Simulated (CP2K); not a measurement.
# NEXAFS of 4-hydroxypyridine from linear-response TDDFT, part 2 of 2

Wanted: line positions and strengths at the N K edge of 4-hydroxypyridine.

CP2K 2026.2; core excitations of 4-hydroxypyridine by linear-response TDDFT with core-valence separation.

So far. Step 4 (GW2X correction, N K edge): Against PBEh(45%) in aug-cc-pVDZ, the leading line moves by +4.77 eV, to 399.86 eV. Step 5 (Another functional, N K edge): Against PBEh(45%) in aug-cc-pVDZ, the leading line moves by -6.65 eV, to 388.44 eV; the strength of N5's goes from 0.0505 to 0.0387. The next line of N5 over the strength cut lies 4.35 eV higher, against 5.98.

**6. GW2X on another functional, N K edge**

Level of this step: core excitations by linear-response TDDFT with core-valence separation, all-electron GAPW, PBE0, GW2X correction of the core level (CP2K).

Changed: functional from PBEh(45%) to PBE0 and GW2X switched on. The orbitals of the earlier run with this functional and basis are copied in, so most of the SCF is skipped.

The input, run.inp:

```
&GLOBAL
  PROJECT mol
  RUN_TYPE ENERGY
  PRINT_LEVEL LOW
  PREFERRED_DIAG_LIBRARY SCALAPACK
&END GLOBAL
&FORCE_EVAL
  &DFT
    BASIS_SET_FILE_NAME EMSL_BASIS_SETS
    POTENTIAL_FILE_NAME POTENTIAL
    AUTO_BASIS RI_XAS MEDIUM
    CHARGE 0
    &MGRID
      CUTOFF 300
      REL_CUTOFF 50
      NGRIDS 5
    &END MGRID
    &QS
      METHOD GAPW
    &END QS
    &POISSON
      PERIODIC NONE
      PSOLVER WAVELET
    &END POISSON
    &SCF
      SCF_GUESS RESTART
      EPS_SCF 1.0E-07
      MAX_SCF 60
    &END SCF
    &XC
      &XC_FUNCTIONAL
        &HYB_GGA_XC_PBEH
        &END HYB_GGA_XC_PBEH
      &END XC_FUNCTIONAL
      &HF
        FRACTION 0.25
        &MEMORY
          MAX_MEMORY 4800
        &END MEMORY
      &END HF
    &END XC
    &XAS_TDP
      &DONOR_STATES
        DEFINE_EXCITED BY_INDEX
        ATOM_LIST 5
        STATE_TYPES 1s
        N_SEARCH 7
        LOCALIZE
      &END DONOR_STATES
      TAMM_DANCOFF T
      N_EXCITED 30
      GRID N 150 200
      &KERNEL
        RI_REGION 3
        &XC_FUNCTIONAL
          &HYB_GGA_XC_PBEH
          &END HYB_GGA_XC_PBEH
        &END XC_FUNCTIONAL
        &EXACT_EXCHANGE
          FRACTION 0.25
        &END EXACT_EXCHANGE
      &END KERNEL
      &GW2X
      &END GW2X
    &END XAS_TDP
    &LOCALIZE
    &END LOCALIZE
  &END DFT
  &SUBSYS
    &CELL
      ABC 14 14 14
      PERIODIC NONE
    &END CELL
    &TOPOLOGY
      &CENTER_COORDINATES
      &END CENTER_COORDINATES
    &END TOPOLOGY
    &COORD
      O     2.150396   -0.778088   -0.263041
      C     0.864627   -0.327578   -0.112054
      C    -0.180636   -1.233168   -0.326998
      C    -1.487812   -0.776728   -0.164968
      N    -1.822420    0.481263    0.184078
      C    -0.800259    1.331250    0.378559
      C     0.547403    0.987982    0.246377
      H     2.762478   -0.041394   -0.084400
      H     0.032655   -2.262794   -0.610110
      H    -2.322475   -1.464024   -0.325207
      H    -1.072105    2.352386    0.658147
      H     1.328149    1.730893    0.419616
    &END COORD
    &KIND O
      BASIS_SET aug-cc-pVDZ
      POTENTIAL ALL
    &END KIND
    &KIND C
      BASIS_SET aug-cc-pVDZ
      POTENTIAL ALL
    &END KIND
    &KIND N
      BASIS_SET aug-cc-pVDZ
      POTENTIAL ALL
    &END KIND
    &KIND H
      BASIS_SET aug-cc-pVDZ
      POTENTIAL ALL
    &END KIND
  &END SUBSYS
&END FORCE_EVAL
```

On the command line:

```console
OMP_NUM_THREADS=2 cp2k.psmp -i run.inp -o run.out
```

Numbers of over 12 decimals in the logs are rounded to 6 here.

What it wrote:

```text
 [... SCF ...]
 Total energy:                                              -323.185513
 [...]
  # Start of calculations for donor state of type 1s for atom   5 of kind N
    The following localized MO(s) have been associated with the donor state(s)
    based on the overlap with the components of a minimal STO basis:
                                             Spin   MO index     overlap(sum)
                                                1          2          0.99043
[...]
4                        0.000086
      Final GW2X shift for this donor MO (eV):  13.240997
    Calculations done:
    First singlet XAS excitation energy (eV):                401.685614
    Ionization potentials for XPS (GW2X):                    404.981941
  !===========================================================================!
  !     End of TDDFPT driven X-rays absorption spectroscopy calculations      !
  !===========================================================================!
 ENERGY| Total FORCE_EVAL ( QS ) energy [hartree]           -321.568454
```

It took 33 s on 2 threads of Arm Neoverse V1, shared host; peak memory 2.5 GiB; 57 s of CPU time.

The closing ENERGY line (-321.568 Ha) differs from the SCF total energy (-323.186 Ha); it is printed after the GW2X step and isn't used here.

Against PBEh(45%) in aug-cc-pVDZ, the leading line moves by +6.60 eV, to 401.69 eV. The next line of N5 over the strength cut lies 4.34 eV higher, against 5.98.

| atom | GW2X shift (eV) | core ionisation energy (eV) | leading line (eV) | term value (eV) |
| --- | --- | --- | --- | --- |
| N5 | 13.24 | 404.98 | 401.69 | 3.29 |

**7. Another basis, N K edge**

Changed: basis from aug-cc-pVDZ to aug-pc-1.

The input, run.inp:

```
&GLOBAL
  PROJECT mol
  RUN_TYPE ENERGY
  PRINT_LEVEL LOW
  PREFERRED_DIAG_LIBRARY SCALAPACK
&END GLOBAL
&FORCE_EVAL
  &DFT
    BASIS_SET_FILE_NAME EMSL_BASIS_SETS
    POTENTIAL_FILE_NAME POTENTIAL
    AUTO_BASIS RI_XAS MEDIUM
    CHARGE 0
    &MGRID
      CUTOFF 300
      REL_CUTOFF 50
      NGRIDS 5
    &END MGRID
    &QS
      METHOD GAPW
    &END QS
    &POISSON
      PERIODIC NONE
      PSOLVER WAVELET
    &END POISSON
    &SCF
      SCF_GUESS ATOMIC
      EPS_SCF 1.0E-07
      MAX_SCF 60
    &END SCF
    &XC
      &XC_FUNCTIONAL
        &HYB_GGA_XC_PBEH
          _BETA 0.45
        &END HYB_GGA_XC_PBEH
      &END XC_FUNCTIONAL
      &HF
        FRACTION 0.45
        &MEMORY
          MAX_MEMORY 4800
        &END MEMORY
      &END HF
    &END XC
    &XAS_TDP
      &DONOR_STATES
        DEFINE_EXCITED BY_INDEX
        ATOM_LIST 5
        STATE_TYPES 1s
        N_SEARCH 7
        LOCALIZE
      &END DONOR_STATES
      TAMM_DANCOFF T
      N_EXCITED 30
      GRID N 150 200
      &KERNEL
        RI_REGION 3
        &XC_FUNCTIONAL
          &HYB_GGA_XC_PBEH
            _BETA 0.45
          &END HYB_GGA_XC_PBEH
        &END XC_FUNCTIONAL
        &EXACT_EXCHANGE
          FRACTION 0.45
        &END EXACT_EXCHANGE
      &END KERNEL
    &END XAS_TDP
    &LOCALIZE
    &END LOCALIZE
  &END DFT
  &SUBSYS
    &CELL
      ABC 14 14 14
      PERIODIC NONE
    &END CELL
    &TOPOLOGY
      &CENTER_COORDINATES
      &END CENTER_COORDINATES
    &END TOPOLOGY
    &COORD
      O     2.150396   -0.778088   -0.263041
      C     0.864627   -0.327578   -0.112054
      C    -0.180636   -1.233168   -0.326998
      C    -1.487812   -0.776728   -0.164968
      N    -1.822420    0.481263    0.184078
      C    -0.800259    1.331250    0.378559
      C     0.547403    0.987982    0.246377
      H     2.762478   -0.041394   -0.084400
      H     0.032655   -2.262794   -0.610110
      H    -2.322475   -1.464024   -0.325207
      H    -1.072105    2.352386    0.658147
      H     1.328149    1.730893    0.419616
    &END COORD
    &KIND O
      BASIS_SET aug-pc-1
      POTENTIAL ALL
    &END KIND
    &KIND C
      BASIS_SET aug-pc-1
      POTENTIAL ALL
    &END KIND
    &KIND N
      BASIS_SET aug-pc-1
      POTENTIAL ALL
    &END KIND
    &KIND H
      BASIS_SET aug-pc-1
      POTENTIAL ALL
    &END KIND
  &END SUBSYS
&END FORCE_EVAL
```

What it wrote:

```text
 [... SCF ...]
 Total energy:                                              -323.108645
 [...]
  # Start of calculations for donor state of type 1s for atom   5 of kind N
    The following localized MO(s) have been associated with the donor state(s)
    based on the overlap with the components of a minimal STO basis:
                                             Spin   MO index     overlap(sum)
                                                1          2          0.99345
    The next best overlap for spin 1 is 0.00000 for MO with index    1
    Mulliken population analysis retricted to the associated MO(s) yields:
                                                  Spin  MO index     charge
                                                     1         2      0.993
    Calculations done:
    First singlet XAS excitation energy (eV):                394.677994
  !===========================================================================!
  !     End of TDDFPT driven X-rays absorption spectroscopy calculations      !
  !===========================================================================!
 ENERGY| Total FORCE_EVAL ( QS ) energy [hartree]           -323.108645
```

The job ended after 98 s (2 threads; peak memory 2.4 GiB).

Against PBEh(45%) in aug-cc-pVDZ, the leading line moves by -0.41 eV, to 394.68 eV; the strength of N5's goes from 0.0505 to 0.0525. The next line of N5 over the strength cut lies 5.74 eV higher, against 5.98.

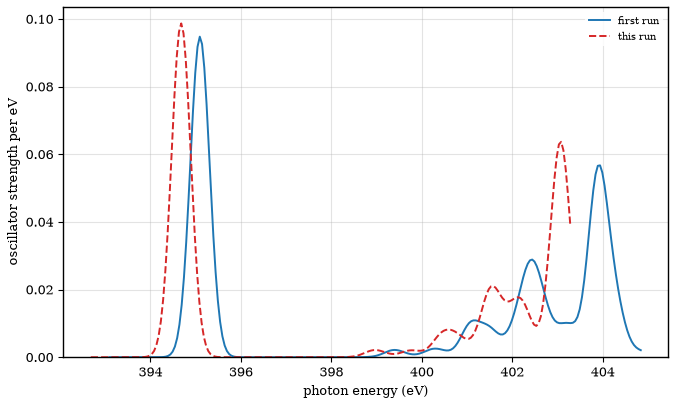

This run beside the first.

**8. Scalar relativity, N K edge**

Changed: relativity from none to ZORA.

The input, run.inp:

```
&GLOBAL
  PROJECT mol
  RUN_TYPE ENERGY
  PRINT_LEVEL LOW
  PREFERRED_DIAG_LIBRARY SCALAPACK
&END GLOBAL
&FORCE_EVAL
  &DFT
    BASIS_SET_FILE_NAME EMSL_BASIS_SETS
    POTENTIAL_FILE_NAME POTENTIAL
    AUTO_BASIS RI_XAS MEDIUM
    CHARGE 0
    &MGRID
      CUTOFF 300
      REL_CUTOFF 50
      NGRIDS 5
    &END MGRID
    &QS
      METHOD GAPW
    &END QS
    &POISSON
      PERIODIC NONE
      PSOLVER WAVELET
    &END POISSON
    &SCF
      SCF_GUESS ATOMIC
      EPS_SCF 1.0E-07
      MAX_SCF 60
    &END SCF
    &RELATIVISTIC
      METHOD ZORA
      ZORA_TYPE MP
      TRANSFORMATION ATOM
    &END RELATIVISTIC
    &XC
      &XC_FUNCTIONAL
        &HYB_GGA_XC_PBEH
          _BETA 0.45
        &END HYB_GGA_XC_PBEH
      &END XC_FUNCTIONAL
      &HF
        FRACTION 0.45
        &MEMORY
          MAX_MEMORY 4800
        &END MEMORY
      &END HF
    &END XC
    &XAS_TDP
      &DONOR_STATES
        DEFINE_EXCITED BY_INDEX
        ATOM_LIST 5
        STATE_TYPES 1s
        N_SEARCH 7
        LOCALIZE
      &END DONOR_STATES
      TAMM_DANCOFF T
      N_EXCITED 30
      GRID N 150 200
      &KERNEL
        RI_REGION 3
        &XC_FUNCTIONAL
          &HYB_GGA_XC_PBEH
            _BETA 0.45
          &END HYB_GGA_XC_PBEH
        &END XC_FUNCTIONAL
        &EXACT_EXCHANGE
          FRACTION 0.45
        &END EXACT_EXCHANGE
      &END KERNEL
    &END XAS_TDP
    &LOCALIZE
    &END LOCALIZE
  &END DFT
  &SUBSYS
    &CELL
      ABC 14 14 14
      PERIODIC NONE
    &END CELL
    &TOPOLOGY
      &CENTER_COORDINATES
      &END CENTER_COORDINATES
    &END TOPOLOGY
    &COORD
      O     2.150396   -0.778088   -0.263041
      C     0.864627   -0.327578   -0.112054
      C    -0.180636   -1.233168   -0.326998
      C    -1.487812   -0.776728   -0.164968
      N    -1.822420    0.481263    0.184078
      C    -0.800259    1.331250    0.378559
      C     0.547403    0.987982    0.246377
      H     2.762478   -0.041394   -0.084400
      H     0.032655   -2.262794   -0.610110
      H    -2.322475   -1.464024   -0.325207
      H    -1.072105    2.352386    0.658147
      H     1.328149    1.730893    0.419616
    &END COORD
    &KIND O
      BASIS_SET aug-cc-pVDZ
      POTENTIAL ALL
    &END KIND
    &KIND C
      BASIS_SET aug-cc-pVDZ
      POTENTIAL ALL
    &END KIND
    &KIND N
      BASIS_SET aug-cc-pVDZ
      POTENTIAL ALL
    &END KIND
    &KIND H
      BASIS_SET aug-cc-pVDZ
      POTENTIAL ALL
    &END KIND
  &END SUBSYS
&END FORCE_EVAL
```

What it wrote:

```text
 [... SCF ...]
 Total energy:                                              -323.418696
 [...]
  # Start of calculations for donor state of type 1s for atom   5 of kind N
    The following localized MO(s) have been associated with the donor state(s)
    based on the overlap with the components of a minimal STO basis:
                                             Spin   MO index     overlap(sum)
                                                1          2          0.98733
    The next best overlap for spin 1 is 0.00000 for MO with index    1
    Mulliken population analysis retricted to the associated MO(s) yields:
                                                  Spin  MO index     charge
                                                     1         2      0.987
    Calculations done:
    First singlet XAS excitation energy (eV):                395.644464
  !===========================================================================!
  !     End of TDDFPT driven X-rays absorption spectroscopy calculations      !
  !===========================================================================!
 ENERGY| Total FORCE_EVAL ( QS ) energy [hartree]           -323.418696
```

Wall time 100 s (2 threads); peak memory 2.4 GiB.

Against PBEh(45%) in aug-cc-pVDZ, the leading line moves by +0.55 eV, to 395.64 eV.

**9. A changed run, N K edge**

In this try the input is made faulty on purpose, to show what that does.

The input, run.inp:

```
&GLOBAL
  PROJECT mol
  RUN_TYPE ENERGY
  PRINT_LEVEL LOW
  PREFERRED_DIAG_LIBRARY SCALAPACK
&END GLOBAL
&FORCE_EVAL
  &DFT
    BASIS_SET_FILE_NAME EMSL_BASIS_SETS
    POTENTIAL_FILE_NAME POTENTIAL
    AUTO_BASIS RI_XAS MEDIUM
    CHARGE 0
    &MGRID
      CUTOFF 300
      REL_CUTOFF 50
      NGRIDS 5
    &END MGRID
    &QS
      METHOD GAPW
    &END QS
    &POISSON
      PERIODIC NONE
      PSOLVER WAVELET
    &END POISSON
    &SCF
      SCF_GUESS RESTART
      EPS_SCF 1.0E-07
      MAX_SCF 60
    &END SCF
    &XC
      &XC_FUNCTIONAL
        &HYB_GGA_XC_PBEH
          _BETA 0.45
        &END HYB_GGA_XC_PBEH
      &END XC_FUNCTIONAL
      &HF
        FRACTION 0.45
        &MEMORY
          MAX_MEMORY 4800
        &END MEMORY
      &END HF
    &END XC
    &XAS_TDP
      &DONOR_STATES
        DEFINE_EXCITED BY_INDEX
        ATOM_LIST 5
        STATE_TYPES 1s
        N_SEARCH 7
        LOCALIZE
      &END DONOR_STATES
      TAMM_DANCOFF T
      N_EXCITED 2
      GRID N 150 200
      &KERNEL
        RI_REGION 3
        &XC_FUNCTIONAL
          &HYB_GGA_XC_PBEH
            _BETA 0.45
          &END HYB_GGA_XC_PBEH
        &END XC_FUNCTIONAL
        &EXACT_EXCHANGE
          FRACTION 0.45
        &END EXACT_EXCHANGE
      &END KERNEL
    &END XAS_TDP
    &LOCALIZE
    &END LOCALIZE
  &END DFT
  &SUBSYS
    &CELL
      ABC 14 14 14
      PERIODIC NONE
    &END CELL
    &TOPOLOGY
      &CENTER_COORDINATES
      &END CENTER_COORDINATES
    &END TOPOLOGY
    &COORD
      O     2.150396   -0.778088   -0.263041
      C     0.864627   -0.327578   -0.112054
      C    -0.180636   -1.233168   -0.326998
      C    -1.487812   -0.776728   -0.164968
      N    -1.822420    0.481263    0.184078
      C    -0.800259    1.331250    0.378559
      C     0.547403    0.987982    0.246377
      H     2.762478   -0.041394   -0.084400
      H     0.032655   -2.262794   -0.610110
      H    -2.322475   -1.464024   -0.325207
      H    -1.072105    2.352386    0.658147
      H     1.328149    1.730893    0.419616
    &END COORD
    &KIND O
      BASIS_SET aug-cc-pVDZ
      POTENTIAL ALL
    &END KIND
    &KIND C
      BASIS_SET aug-cc-pVDZ
      POTENTIAL ALL
    &END KIND
    &KIND N
      BASIS_SET aug-cc-pVDZ
      POTENTIAL ALL
    &END KIND
    &KIND H
      BASIS_SET aug-cc-pVDZ
      POTENTIAL ALL
    &END KIND
  &END SUBSYS
&END FORCE_EVAL
```

What it wrote:

```text
 [... SCF ...]
 Total energy:                                              -323.203213
 [...]
  # Start of calculations for donor state of type 1s for atom   5 of kind N
    The following localized MO(s) have been associated with the donor state(s)
    based on the overlap with the components of a minimal STO basis:
                                             Spin   MO index     overlap(sum)
                                                1          2          0.99216
    The next best overlap for spin 1 is 0.00000 for MO with index    1
    Mulliken population analysis retricted to the associated MO(s) yields:
                                                  Spin  MO index     charge
                                                     1         2      0.992
    Calculations done:
    First singlet XAS excitation energy (eV):                395.094435
  !===========================================================================!
  !     End of TDDFPT driven X-rays absorption spectroscopy calculations      !
  !===========================================================================!
 ENERGY| Total FORCE_EVAL ( QS ) energy [hartree]           -323.203213
```

Run time: 30 s. Hardware: 2 threads; peak memory 2.4 GiB; 52 s of CPU time.

The input has a fault: far too few excited states. Against PBEh(45%) in aug-cc-pVDZ, the leading lines stay where they were.

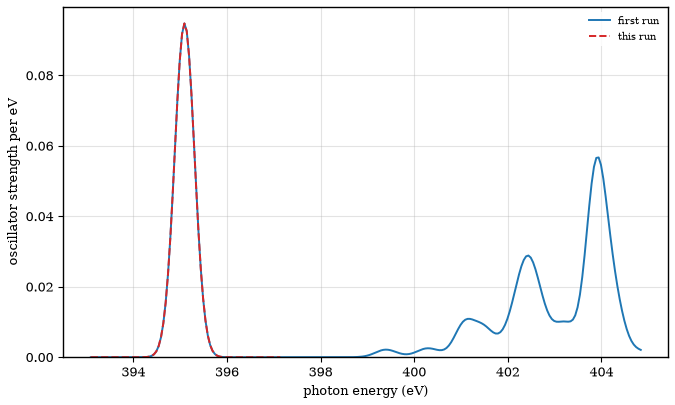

This run beside the first.

**10. The N K edge level by level**

| level | exact exchange (%) | N5 (eV) |
| --- | --- | --- |
| PBE0 | 25 | 388.44 |
| PBEh(45%) | 45 | 395.09 |
| PBE0 + GW2X | 25 | 401.69 |
| PBEh(45%) + GW2X | 45 | 399.86 |

Leading lines.

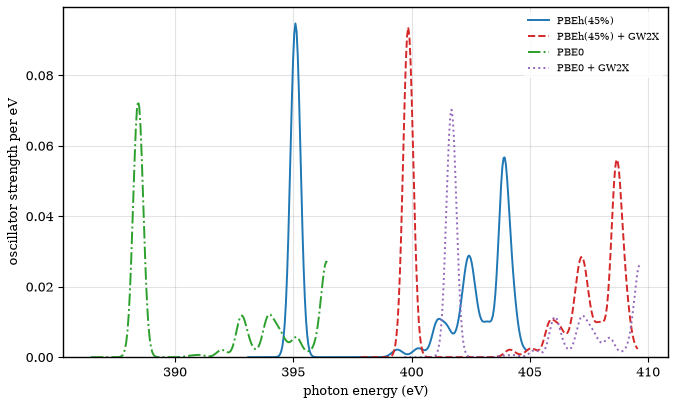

The spectrum at each level.

**11. Outcome**

| Quantity | Value |
| --- | --- |
| N 1s ionisation energy, PBEh(45%) + GW2X | N5 405.20 eV |
| N K edge, leading lines, PBEh(45%) + GW2X | N5 399.86 eV |

ZORA raises the N K line by 0.55 eV in this basis. With GW2X the ionisation energy of N5 follows the functional less (404.98 and 405.20 eV) than the term value does (3.29 and 5.34 eV). At the N K edge the leading line of N5 moves from 388.4 eV (PBE0) to 395.1 eV (PBEh(45%)); with GW2X it lies at 401.7 eV (PBE0) and 399.9 eV (PBEh(45%)). Lines are vertical, at one geometry, with no vibrational structure. GW2X ionisation energies and lines can be off by 1 to 2 eV either way, and a good line position may hide errors that cancel. These values hold no scalar relativity, about 0.2 eV for N 1s. Rydberg lines, and the discretised continuum above threshold, depend on the basis and the box.

[Banner, clock and machine lines of the logs are left out without a mark of their own.]

[Logs are printed without paths, hosts, clocks, repeated set-up lines and the standing remarks that a program may print on its own settings, such as how far it seeks lower states.]

[Hosts, paths, dates, database ids (printed as entryN), source tags and the programs' standing remarks are cut or masked in the printed files.]
